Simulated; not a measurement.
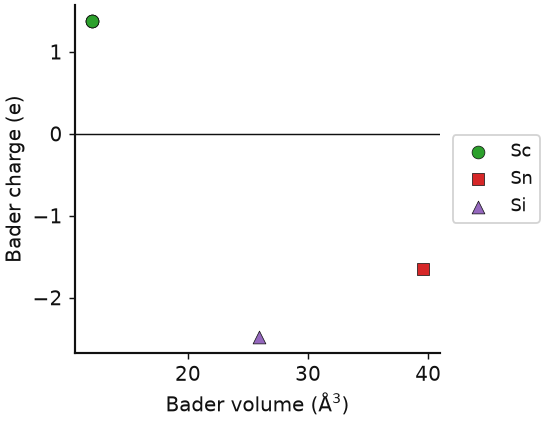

Bader charges of the atoms (positive: electrons lost), against the volumes of their basins.

Structure: Sc₃SiSn, space group Pm-3m, 5 atoms in the cell, a structure borrowed from another compound.

Computed with an electronic-structure code: DFT with PBE0, PAW plane waves, no spin polarisation, 2×2×2 k mesh, 420 eV cutoff.

What are the charges by element?

The Bader charges are Sc +1.38 e, Sn −1.66 e and Si −2.48 e. Summed over the cell, Sc gives up most (4.1 e) and Si takes most (2.5 e).

Which atoms take the most room?

Sn has the largest basins, 39.6 Å³ on average, and Sc the smallest, 12.0 Å³.

The structure was built from a prototype or by substitution, so it need not be a known phase. The cell is at 16 GPa in this functional.

The run behind this (5 atoms in its input) needed 22 s of wall time on 2 threads (processor not recorded). The program was a development build.
